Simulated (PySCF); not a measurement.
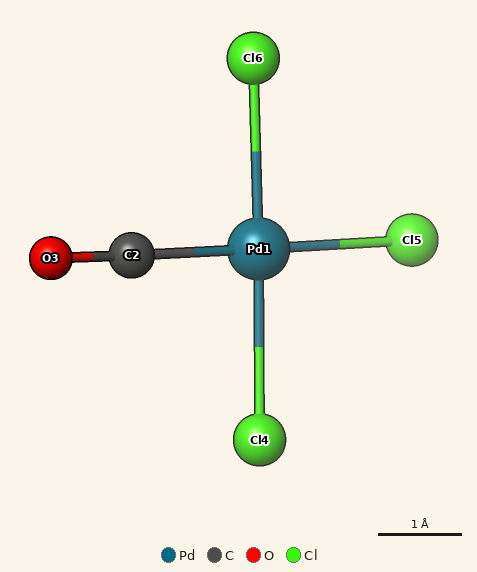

This is the input geometry for a relaxation of PdCOCl3 (charge −1). Style: ball-and-stick. Shown at a tilt.

The start comes from GFN2-xTB.

These are results of PySCF 2.14.0, density-fitted response routines, PBE0-D3(BJ)/def2-SVP geometry optimisation, gas phase, not measurements.

```xyz
6

Pd   -0.4413    0.0042    0.0065
C     1.3737    0.0057   -0.0126
O     2.5216   -0.0076   -0.0333
Cl   -0.4249    2.3098   -0.0316
Cl   -2.6379   -0.0107    0.0203
Cl   -0.3912   -2.3015    0.0507
```

What does the optimiser find from here?

After 5 geometry steps the energy has fallen by 0.140 eV. The largest force component goes from 1.9 to 0.018 eV/Å. Cl5 moves most after the best rigid fit: 0.14 Å. Largest moves by element: Cl 0.14 Å, Pd 0.03 Å, O 0.02 Å, C 0.02 Å. Near-neighbour distances that change, for instance: Pd1–Cl5 2.197 → 2.308 Å, Pd1–C2 1.815 → 1.856 Å, Pd1–Cl4 2.306 → 2.338 Å, C2–O3 1.148 → 1.139 Å. Bond angles that change, for instance: Cl4–Pd1–Cl6 178.3° → 173.8°, C2–Pd1–Cl4 89.5° → 86.9°, Cl4–Pd1–Cl5 90.8° → 93.1°.

The structure at the end:

```xyz
6

Pd   -0.4660   -0.0008    0.0056
C     1.3899    0.0051   -0.0143
O     2.5289    0.0070   -0.0282
Cl   -0.3482    2.3340   -0.0368
Cl   -2.7737   -0.0102    0.0270
Cl   -0.3309   -2.3351    0.0467
```

After the run, drawn alike:

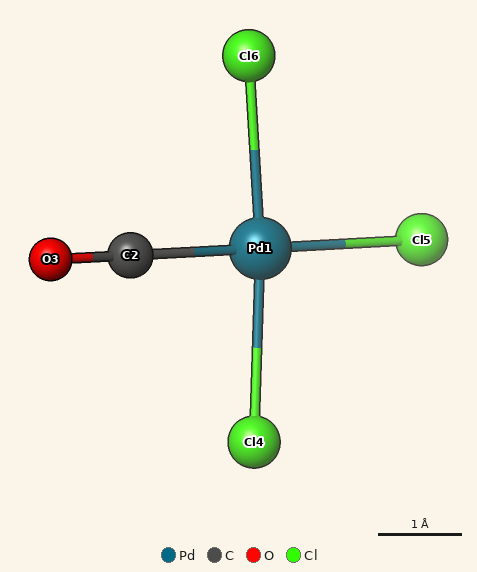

Limits of the set-up: the basis has no diffuse functions, which an anion needs.

Time and hardware: the PBE0-D3(BJ)/def2-SVP geometry optimisation behind this (6 atoms in its input) needed 36 s of wall time on one thread (processor not recorded).
